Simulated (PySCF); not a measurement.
Geometry relaxation, with input and output: C$_{2}$H$_{4}$Cl$_{4}$Si

- system: C$_{2}$H$_{4}$Cl$_{4}$Si (trichloro(2-chloroethyl)silane), SMILES ClCC[Si](Cl)(Cl)Cl
- method: PBE0-D3(BJ)/def2-SVP geometry optimisation from a GFN2-xTB Hessian, gas phase (PySCF 2.14.0)

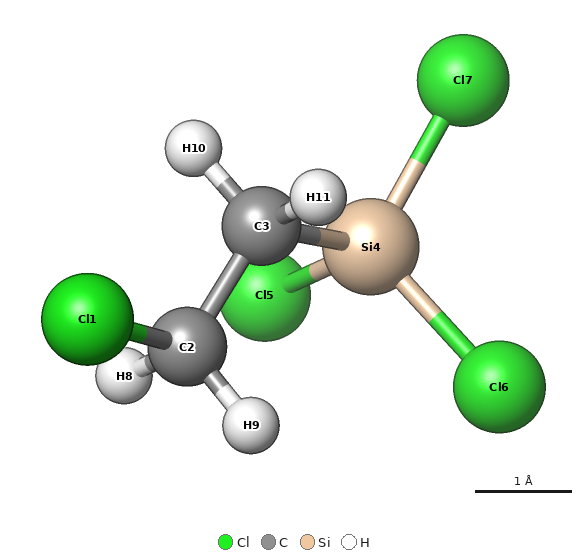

**Figure 1.** The structure as given in the input (ball-and-stick view, seen at a tilt; atoms are numbered from 1 in the order of the input). Bond lengths as drawn: Cl–Si 2.02 Å, C–C 1.52 Å, C–Cl 1.79 Å, C–H 1.09 Å and C–Si 1.91 Å.

**The input**
```
{"job": {"kind": "geom", "xc": "PBE0", "basis": "def2-SVP", "d3": "d3bj", "grid": 1, "maxiter": 40}, "charge": 0, "multiplicity": 1}
Cl     2.947467    -0.357865     0.215850
C      1.313358     0.360394     0.327649
C      0.277844    -0.599027    -0.233965
Si    -1.504253     0.092614    -0.154815
Cl    -1.610041     1.808185    -1.214849
Cl    -1.996972     0.471319     1.766502
Cl    -2.776626    -1.266741    -0.929363
H      1.344180     1.293019    -0.234044
H      1.137330     0.571054     1.381629
H      0.538808    -0.830983    -1.268225
H      0.334330    -1.539300     0.317668
```

The first line tells a small driver script what to run in PySCF; the rest is the geometry in Å.

Machine: 1 CPU thread, shared host.

Launched with:
```bash
OMP_NUM_THREADS=1 python <driver script> task.json out
```

**The program's output**
```
step      E/eV     max force
  0    -60070.57026   1.6888
  1    -60070.62987   0.4687
  2    -60070.64745   0.1013
  3    -60070.64551   0.1774
  4    -60070.64663   0.0151
```

**Trajectory as extended XYZ (Å, eV, eV/Å), 5 frames, from step=0 to step=4**
```
11
Properties=species:S:1:pos:R:3:forces:R:3 step=0 energy=-60070.57026
Cl    2.9475   -0.3579    0.2158    0.1130   0.0040   0.0170
C     1.3134    0.3604    0.3276   -0.0360  -0.4820  -0.2250
C     0.2778   -0.5990   -0.2340   -0.4590   0.7910   0.2970
Si   -1.5043    0.0926   -0.1548    1.5210  -0.7220  -0.1310
Cl   -1.6100    1.8082   -1.2148   -0.0820   0.6040  -0.3610
Cl   -1.9970    0.4713    1.7665   -0.1870   0.1540   0.6570
Cl   -2.7766   -1.2667   -0.9294   -0.4800  -0.4250  -0.2310
H     1.3442    1.2930   -0.2340   -0.0240   0.3140  -0.0990
H     1.1373    0.5711    1.3816   -0.0750   0.1400   0.2880
H     0.5388   -0.8310   -1.2682   -0.1070  -0.0510  -0.4130
H     0.3343   -1.5393    0.3177   -0.1840  -0.3270   0.2020
11
Properties=species:S:1:pos:R:3:forces:R:3 step=1 energy=-60070.62987
Cl    2.9634   -0.3567    0.2629   -0.0330  -0.0040  -0.0150
C     1.3174    0.3364    0.3634    0.0000   0.1670   0.0410
C     0.2898   -0.5781   -0.2731    0.1120  -0.1910  -0.0270
Si   -1.4510    0.0732   -0.1755   -0.4270   0.1920   0.0210
Cl   -1.6731    1.7793   -1.3270    0.0820  -0.3150   0.2000
Cl   -1.9213    0.5763    1.7765    0.1020  -0.1000  -0.2990
Cl   -2.8191   -1.3287   -0.8256    0.3070   0.2200   0.0940
H     1.3526    1.3183   -0.1376   -0.0200  -0.1240   0.0520
H     1.1046    0.5028    1.4314    0.0060  -0.0260  -0.1140
H     0.5344   -0.7488   -1.3389   -0.0750   0.0290   0.1060
H     0.3076   -1.5715    0.2176   -0.0540   0.1530  -0.0590
11
Properties=species:S:1:pos:R:3:forces:R:3 step=2 energy=-60070.64745
Cl    2.9632   -0.3449    0.2101   -0.0070  -0.0020   0.0000
C     1.3207    0.3529    0.3255    0.0210   0.0470   0.0390
C     0.2761   -0.5906   -0.2263    0.0560  -0.0640  -0.0550
Si   -1.4563    0.0773   -0.1567   -0.0500   0.0430   0.0300
Cl   -1.5972    1.8240   -1.2269   -0.0080  -0.0180   0.0020
Cl   -1.9954    0.4754    1.7857    0.0280  -0.0050  -0.0420
Cl   -2.7576   -1.2910   -0.9444   -0.0260  -0.0150   0.0180
H     1.3353    1.3029   -0.2254    0.0110   0.0080  -0.0180
H     1.1392    0.5747    1.3862    0.0080  -0.0040   0.0000
H     0.4926   -0.8339   -1.2814   -0.0190   0.0150   0.0260
H     0.2849   -1.5442    0.3277   -0.0120  -0.0050  -0.0010
11
Properties=species:S:1:pos:R:3:forces:R:3 step=3 energy=-60070.64551
Cl    2.9569   -0.3586    0.2446    0.0150   0.0020  -0.0040
C     1.3167    0.3462    0.3469   -0.0100  -0.0400  -0.0300
C     0.2795   -0.5794   -0.2534   -0.0310   0.0340   0.0330
Si   -1.4601    0.0823   -0.1640    0.1560  -0.0800  -0.0270
Cl   -1.6314    1.7903   -1.2808   -0.0350   0.0630  -0.0310
Cl   -1.9400    0.5252    1.7772   -0.0420   0.0300   0.0800
Cl   -2.7666   -1.3190   -0.8752   -0.0610  -0.0210  -0.0090
H     1.3480    1.3097   -0.1792    0.0010   0.0190  -0.0080
H     1.1158    0.5375    1.4093   -0.0020   0.0070   0.0120
H     0.5023   -0.7778   -1.3146    0.0060  -0.0080  -0.0210
H     0.2844   -1.5537    0.2632    0.0020  -0.0050   0.0050
11
Properties=species:S:1:pos:R:3:forces:R:3 step=4 energy=-60070.64663
Cl    2.9607   -0.3557    0.2437   -0.0010   0.0010  -0.0060
C     1.3194    0.3476    0.3414    0.0040  -0.0080  -0.0020
C     0.2818   -0.5833   -0.2488   -0.0080   0.0090   0.0010
Si   -1.4558    0.0785   -0.1637   -0.0030   0.0040   0.0030
Cl   -1.6322    1.7994   -1.2667    0.0020  -0.0020  -0.0030
Cl   -1.9547    0.5131    1.7789    0.0070   0.0060   0.0120
Cl   -2.7741   -1.3080   -0.8893    0.0010  -0.0100   0.0080
H     1.3491    1.3072   -0.1923    0.0000   0.0100  -0.0090
H     1.1193    0.5484    1.4025    0.0020   0.0030   0.0040
H     0.5042   -0.7919   -1.3084   -0.0010  -0.0050  -0.0130
H     0.2876   -1.5526    0.2767   -0.0020  -0.0080   0.0050
```

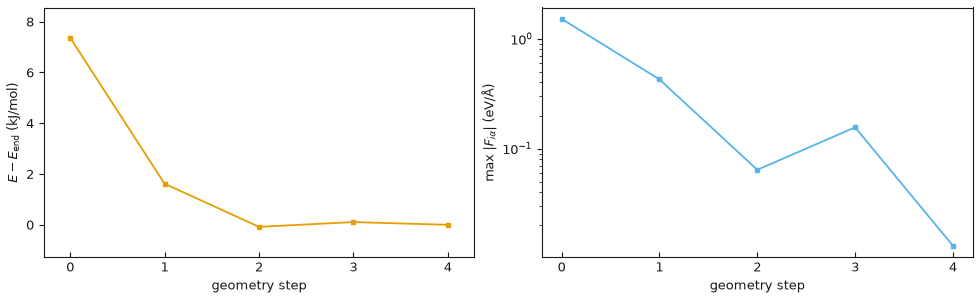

**Figure 2.** Progress of the relaxation, step by step (steps are counted from 0).

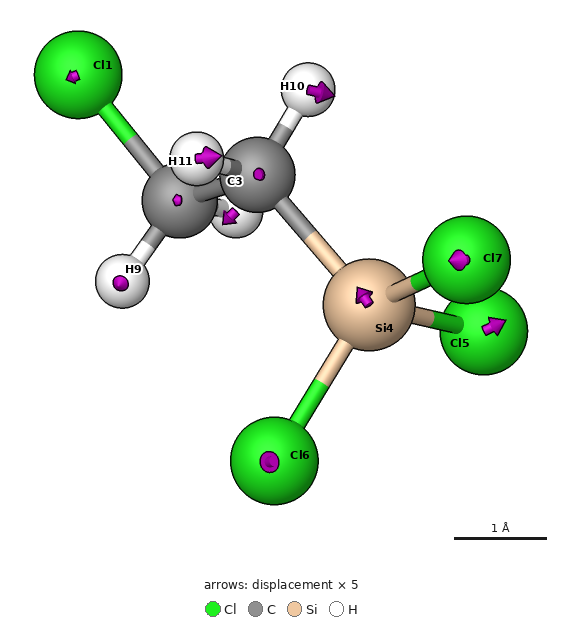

**Figure 3.** The starting structure with the displacements as pink arrows, magnified 5 times (ball-and-stick view, seen at a tilt). The two geometries are laid on each other by the best rigid fit. H10 moves most after the best rigid fit: 0.066 Å. Largest moves by element: H 0.066 Å, Cl 0.061 Å, Si 0.051 Å, C 0.022 Å. Among the contacts that change: C3–Si4 1.913 → 1.861 Å, Si4–Cl5 2.019 → 2.052 Å, C2–H8 1.089 → 1.098 Å, C2–C3 1.519 → 1.514 Å. Among the angles that change: Si4–C3–H10 109.8° → 107.4°. The energy falls by 7.37 kJ/mol in 4 geometry steps. The largest force component goes from 1.5 to 0.013 eV/Å. (Atoms are counted from 1 in the order of the input.)

**Key numbers**

```tsv
quantity	value
outcome	converged
total energy	−2207.555564 hartree
wall time	74 s
peak memory	0.54 GiB
```

Hardware used: one thread of Intel Xeon at 2.7 GHz. The machine was shared with other jobs.
